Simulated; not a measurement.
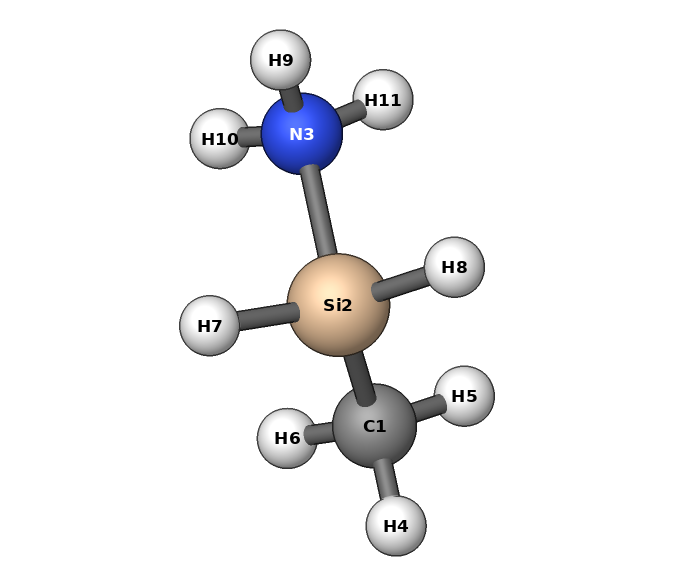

The questions are on Mulliken charges. The species has charge +1 and is a spin singlet. The geometry was computed by an optimisation with PBE0-D4/def2-TZVP. No frequency run is at hand to confirm it as a minimum. Method: RKS PBE0-D4/def2-TZVP.

Give the Mulliken charges atom by atom.

```
atom  value (e)
  C1      −0.48
 Si2       0.25
  N3      −0.46
  H4       0.20
  H5       0.18
  H6       0.18
  H7       0.07
  H8       0.07
  H9       0.33
 H10       0.33
 H11       0.33
```

Mulliken values depend strongly on the basis set and can even reverse the polarity of a bond.

Timing: a run of the PBE0-D4/def2-TZVP relaxation behind this (11 atoms in its input) took 15 s (wall time) on 2 threads of Arm Neoverse V2. The host was shared with other jobs. The program was a development build.
